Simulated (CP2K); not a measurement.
# C2H7NSi (SMILES C=N[SiH2]C) at BLYP-D3(BJ)/DZVP-MOLOPT-SR-GTH (core potential)

Aim: the vertical ionisation energy of C2H7NSi at BLYP-D3(BJ)/DZVP-MOLOPT-SR-GTH (core potential), from 2 runs. 

Program for the calculation: CP2K 2026.2.

### 1 The system as given

C2H7NSi has 11 atoms, charge 0, and is taken as a singlet. SMILES: `C=N[SiH2]C`. The coordinates come from a PBE0-D4/def2-TZVP relaxation. This is one conformer, not always the lowest.

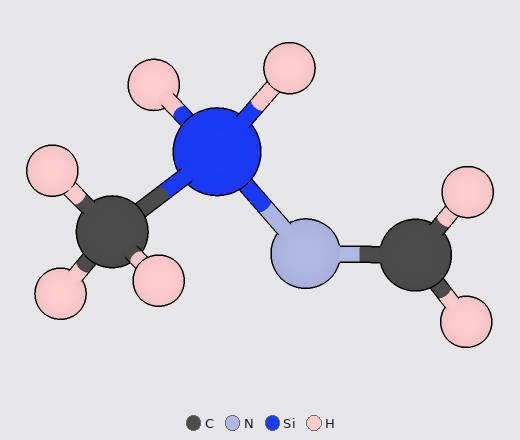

The structure, seen from a chosen angle (carbon dark grey, nitrogen light blue, silicon blue, hydrogen pink).

### 2 A single-point energy at BLYP-D3(BJ)/DZVP-MOLOPT-SR-GTH (core potential)

Contents of molecule.xyz:

```xyz
11

C     -0.763200     2.027200     0.389900
N     -0.749500     1.001600    -0.336400
Si    -0.379200    -0.602800     0.247400
C      1.068600    -1.271000    -0.713200
H     -0.997700     3.009000    -0.039500
H     -0.550300     2.023600     1.471900
H     -0.075100    -0.581600     1.713400
H     -1.590400    -1.434700     0.023400
H      0.849500    -1.270200    -1.783000
H      1.292800    -2.296000    -0.407900
H      1.959900    -0.662200    -0.545500
```

Contents of calc.inp:

```
&global
   project_name calc
   run_type ENERGY
   print_level MEDIUM
&end

&force_eval
   method Quickstep
   &dft
      basis_set_file_name BASIS_MOLOPT
      potential_file_name GTH_POTENTIALS
      &qs
         method GPW
         eps_default 1.0E-10
      &end
      &mgrid
         cutoff 400
         rel_cutoff 50
         ngrids 4
      &end
      # isolated system
      &poisson
         periodic NONE
         poisson_solver MULTIPOLE
      &end
      &scf
         scf_guess ATOMIC
         eps_scf 1.0E-06
         max_scf 50
         &ot
            minimizer CG
            preconditioner FULL_SINGLE_INVERSE
         &end
         &outer_scf
            eps_scf 1.0E-06
            max_scf 5
         &end
      &end
      # exchange and correlation
      &xc
         &xc_functional BLYP
         &end
         &vdw_potential
            potential_type PAIR_POTENTIAL
            &pair_potential
               type DFTD3(BJ)
               parameter_file_name dftd3.dat
               reference_functional BLYP
               r_cutoff 15
            &end
         &end
      &end
      # extra output
      &print
         &moments
            periodic F
            reference COM
            max_moment 1
         &end
         &mo_cubes
            nlumo 5
            nhomo -1
            write_cube F
         &end
         &hirshfeld OFF
         &end
      &end
   &end
   &subsys
      # box in angstrom
      &cell
         abc 10.6 12.3 10.5
         periodic NONE
      &end
      &topology
         coord_file_name molecule.xyz
         coord_file_format XYZ
         &center_coordinates
         &end
      &end
      &kind C
         basis_set DZVP-MOLOPT-SR-GTH-q4
         potential GTH-BLYP-q4
      &end
      &kind N
         basis_set DZVP-MOLOPT-SR-GTH-q5
         potential GTH-BLYP-q5
      &end
      &kind Si
         basis_set DZVP-MOLOPT-SR-GTH-q4
         potential GTH-BLYP-q4
      &end
      &kind H
         basis_set DZVP-MOLOPT-SR-GTH-q1
         potential GTH-BLYP-q1
      &end
   &end
&end
```

Command:

```sh
$ OMP_NUM_THREADS=1 cp2k.psmp -i calc.inp -o calc.out
```

Log, cut to the lines that bear on the results:

```text
CP2K| version string:                                       CP2K version 2026.2
[...]
 GLOBAL| Method name                                                        CP2K
[...]
 GLOBAL| Run type                                                         ENERGY
[...]
 DFT| Spin restricted Kohn-Sham (RKS) calculation                            RKS
 DFT| Multiplicity                                                             1
[...]
 DFT| Charge                                                                   0
[...]
 FUNCTIONAL| BECKE88:
 FUNCTIONAL| LYP:
[...]
 QS| Method:                                                                 GPW
[...]
 QS| Density cutoff [a.u.]:                                                200.0
[...]
 QS| Relative density cutoff [a.u.]:                                        25.0
[...]
                             - Atoms:                                         11
[...]
                             - Spherical basis functions:                     87
[...]
 Number of electrons:                                                         24
[...]
     1 OT CG       0.80E-01    1.1     0.14994943       -26.6410238395 -2.66E+01
[...]
    34 OT CG       0.11E+00    1.1     0.00000089       -29.3104464816 -9.51E-11
  *** SCF run converged in    34 steps ***
[...]
  Overlap energy of the core charge distribution:               0.00000194626632
  Self energy of the core charge distribution:                -71.76469264226361
  Core Hamiltonian energy:                                     21.52521797374919
  Hartree energy:                                              30.59126995050445
  Exchange-correlation energy:                                 -9.64569090883789
  Dispersion energy:                                           -0.01655280097331
  Total energy:                                               -29.31044648155484
[...]
                     Mulliken Population Analysis
 #  Atom  Element  Kind  Atomic population                           Net charge
       1     C        1          3.957819                              0.042181
       2     N        2          5.269980                             -0.269980
       3     Si       3          3.768507                              0.231493
       4     C        1          4.370583                             -0.370583
       5     H        4          0.948573                              0.051427
       6     H        4          0.951083                              0.048917
       7     H        4          0.976262                              0.023738
       8     H        4          0.969517                              0.030483
       9     H        4          0.927396                              0.072604
      10     H        4          0.931048                              0.068952
      11     H        4          0.929232                              0.070768
 # Total charge                             24.000000                 -0.000000
[...]
  Dipole moment [Debye]
    X=  0.6875407E+00 Y=  0.2737992E+00 Z=  0.9252921E+00  Total=      1.1848390
[...]
 HOMO - LUMO gap [eV] :    3.900789
 ENERGY| Total FORCE_EVAL ( QS ) energy [hartree]            -29.310446481554838
[...]
```

It took 59 s on 1 thread of Arm Neoverse V2, shared host; peak memory 1 GiB.

### 3 The doublet cation, same level

molecule.xyz is that of step 2.

Contents of job.inp:

```
&GLOBAL
  PROJECT_NAME job
  RUN_TYPE ENERGY
  PRINT_LEVEL MEDIUM
&END GLOBAL

&FORCE_EVAL
  METHOD Quickstep
  &DFT
    BASIS_SET_FILE_NAME BASIS_MOLOPT
    POTENTIAL_FILE_NAME GTH_POTENTIALS
    CHARGE 1
    MULTIPLICITY 2
    UNRESTRICTED_KOHN_SHAM T
    # Quickstep
    &QS
      METHOD GPW
      EPS_DEFAULT 1.0E-10
    &END QS
    # plane-wave cutoff in Ry
    &MGRID
      CUTOFF 400
      REL_CUTOFF 50
      NGRIDS 4
    &END MGRID
    &POISSON
      PERIODIC NONE
      POISSON_SOLVER MULTIPOLE
    &END POISSON
    &SCF
      SCF_GUESS ATOMIC
      EPS_SCF 1.0E-06
      MAX_SCF 30
      &OT
        MINIMIZER DIIS
        PRECONDITIONER FULL_SINGLE_INVERSE
      &END OT
      &OUTER_SCF
        EPS_SCF 1.0E-06
        MAX_SCF 8
      &END OUTER_SCF
    &END SCF
    &XC
      &XC_FUNCTIONAL BLYP
      &END XC_FUNCTIONAL
      &VDW_POTENTIAL
        POTENTIAL_TYPE PAIR_POTENTIAL
        &PAIR_POTENTIAL
          TYPE DFTD3(BJ)
          PARAMETER_FILE_NAME dftd3.dat
          REFERENCE_FUNCTIONAL BLYP
          R_CUTOFF 15
        &END PAIR_POTENTIAL
      &END VDW_POTENTIAL
    &END XC
    &PRINT
      &MOMENTS
        PERIODIC F
        REFERENCE COM
        MAX_MOMENT 1
      &END MOMENTS
      &MO_CUBES
        NLUMO 5
        NHOMO -1
        WRITE_CUBE F
      &END MO_CUBES
      &HIRSHFELD OFF
      &END HIRSHFELD
    &END PRINT
  &END DFT
  &SUBSYS
    &CELL
      ABC 10.6 12.3 10.5
      PERIODIC NONE
    &END CELL
    &TOPOLOGY
      COORD_FILE_NAME molecule.xyz
      COORD_FILE_FORMAT XYZ
      &CENTER_COORDINATES
      &END CENTER_COORDINATES
    &END TOPOLOGY
    &KIND C
      BASIS_SET DZVP-MOLOPT-SR-GTH-q4
      POTENTIAL GTH-BLYP-q4
    &END KIND
    &KIND N
      BASIS_SET DZVP-MOLOPT-SR-GTH-q5
      POTENTIAL GTH-BLYP-q5
    &END KIND
    &KIND Si
      BASIS_SET DZVP-MOLOPT-SR-GTH-q4
      POTENTIAL GTH-BLYP-q4
    &END KIND
    &KIND H
      BASIS_SET DZVP-MOLOPT-SR-GTH-q1
      POTENTIAL GTH-BLYP-q1
    &END KIND
  &END SUBSYS
&END FORCE_EVAL
```

Command:

```sh
$ OMP_NUM_THREADS=1 cp2k.psmp -i job.inp > job.out 2>&1
```

Log, cut to the lines that bear on the results:

```text
CP2K| version string:                                       CP2K version 2026.2
[...]
 GLOBAL| Method name                                                        CP2K
[...]
 GLOBAL| Run type                                                         ENERGY
[...]
 DFT| Spin unrestricted (spin-polarized) Kohn-Sham calculation               UKS
 DFT| Multiplicity                                                             2
[...]
 DFT| Charge                                                                   1
[...]
 FUNCTIONAL| BECKE88:
 FUNCTIONAL| LYP:
[...]
 QS| Method:                                                                 GPW
[...]
 QS| Density cutoff [a.u.]:                                                200.0
[...]
 QS| Relative density cutoff [a.u.]:                                        25.0
[...]
                             - Atoms:                                         11
[...]
                             - Spherical basis functions:                     87
[...]
 Number of electrons:                                                         12
[...]
     1 OT DIIS     0.80E-01    2.0     0.08508001       -26.3582312330 -2.64E+01
[...]
    13 OT DIIS     0.80E-01    2.2     0.00000091       -28.9834777619 -5.16E-10
  *** SCF run converged in    13 steps ***
[...]
  Overlap energy of the core charge distribution:               0.00000194626632
  Self energy of the core charge distribution:                -71.76469264226361
  Core Hamiltonian energy:                                     21.15892168517196
  Hartree energy:                                              30.95043320750603
  Exchange-correlation energy:                                 -9.31158915758454
  Dispersion energy:                                           -0.01655280097331
  Total energy:                                               -28.98347776187714
[...]
  Dipole moment [Debye]
    X= -0.5437538E+00 Y=  0.3507710E+01 Z=  0.1671072E+01  Total=      3.9232872
[...]
 HOMO - LUMO gap [eV] :    0.477721
 ENERGY| Total FORCE_EVAL ( QS ) energy [hartree]            -28.983477761877143
[...]
```

It took 1.7 min on 1 thread of Arm Neoverse V2, shared host; peak memory 1.3 GiB.

### 4 Summary of results

At BLYP-D3(BJ)/DZVP-MOLOPT-SR-GTH (core potential):

| quantity | value |
| --- | --- |
| singlet C2H7NSi: total energy | -29.31045 Eh |
| singlet C2H7NSi: dipole moment | 1.18 D |
| singlet C2H7NSi: HOMO energy | -5.44 eV |
| singlet C2H7NSi: LUMO energy | -1.54 eV |
| singlet C2H7NSi: HOMO–LUMO gap | 3.90 eV |
| singlet C2H7NSi: dispersion energy | -43.46 kJ/mol |
| doublet cation: total energy | -28.98348 Eh |
| doublet cation: HOMO energy (highest over α and β) | -12.68 eV |
| doublet cation: LUMO energy (lowest over α and β) | -12.20 eV |
| doublet cation: dispersion energy | -43.46 kJ/mol |
| doublet cation: ⟨S²⟩ | 0.757 |
| vertical ionisation energy (to the doublet cation) | 8.897 eV |

In words: Removing an electron at fixed nuclei costs 8.90 eV (205 kcal/mol). The negative HOMO energy of the first species, 5.44 eV, lies 3.46 eV below that difference.
